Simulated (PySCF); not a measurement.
Input file:

```
{"job": {"kind": "nmr", "xc": "PBE0", "basis": "pcSseg-1"}, "charge": 0, "multiplicity": 1}
O      0.835854    -0.423498    -1.161017
C      1.184877     0.030445    -0.066690
N      2.481345     0.313999     0.050496
Si     3.339636    -0.052160    -1.450473
Si    -0.085706     0.280951     1.311733
N     -1.541486    -0.190998     0.551313
Si    -3.042862    -0.053383     1.425713
Si    -1.560759    -0.895861    -1.087330
H      2.838724     0.689803     0.911702
H      4.705629     0.337831    -1.077904
H      2.828426     0.804368    -2.509460
H      3.262299    -1.483003    -1.703283
H      0.320396    -0.557954     2.450954
H     -0.047086     1.695822     1.709057
H     -2.737077     0.679955     2.656182
H     -4.007726     0.692338     0.620367
H     -3.546181    -1.386986     1.757895
H     -0.874929    -2.181935    -1.096302
H     -2.993172    -1.253456    -1.208043
H     -1.365349     0.145006    -2.087947
```

Launched as:

```sh
OMP_NUM_THREADS=1 python probes_run.py task.json out
```

Geometry: GFN2-xTB.

All numbers below come from PBE0/pcSseg-1, SCF density, gas phase, non-relativistic (PySCF 2.14.0).

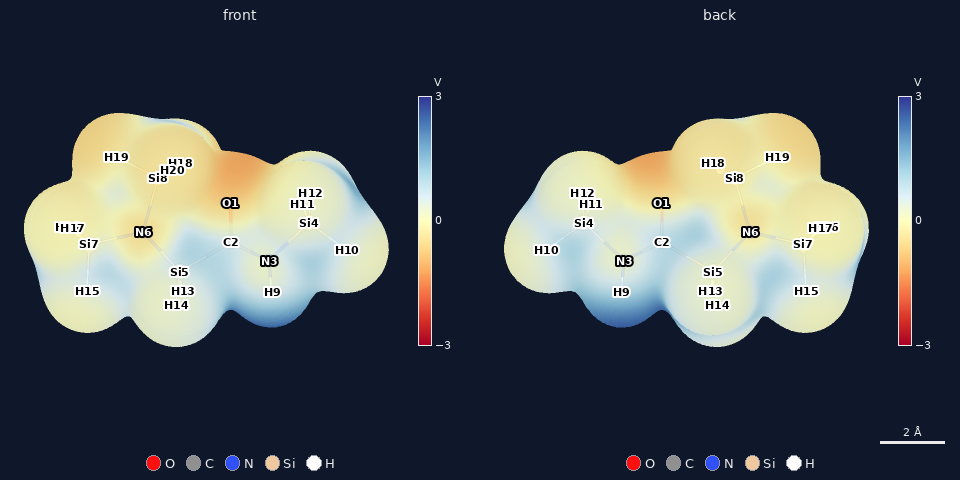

CH$_{12}$N$_{2}$OSi$_{4}$ (SMILES O=C(N[SiH3])[SiH2]N([SiH3])[SiH3]). The molecular electrostatic potential painted on the density surface at 0.002 e/bohr³, seen from the front and from behind; the colour scale runs from red (negative) to blue (positive).

> Which sites attract a positive test charge, and which a negative one?

A positive charge is drawn to the negative regions and a negative charge to the positive ones. The most negative region (about −1.1 V) lies over O1, the most positive (about +2.5 V) over H9. O1 is a likely acceptor of a hydrogen bond.

> What dipole moment does the calculation give?

Its dipole moment is 3.45 D.

The PBE0/pcSseg-1 NMR shielding run behind this (20 atoms in its input) took 69 s of wall time on one thread of Arm Neoverse V1, with a peak memory of 1.1 GiB. The host was shared, so the time is rough.
